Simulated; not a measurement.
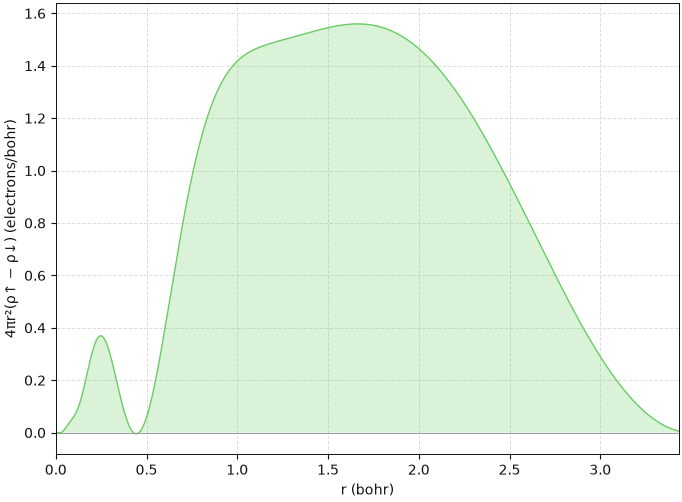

The neutral protactinium atom; electrons: [Rn] 5f2 6d1 7s2 (high spin). It sits in a hard spherical wall of radius 3.5 bohr. Theory: scalar-relativistic Kohn-Sham, LDA (Slater exchange, Perdew-Wang correlation), spin-polarised, spherical densities, finite nucleus (computed with the in-house radial solver).

The plot shows the radial spin density.

### What does the plot show?

The curve integrates to 3 unpaired electrons, held by 5f (+2) and 6d (+1). Its largest value, 1.56 electrons/bohr, lies near r = 1.7 bohr. Regions of the opposite sign are negligible.

Run time: the run behind this took 0.4 s of wall time on one thread (processor not recorded).
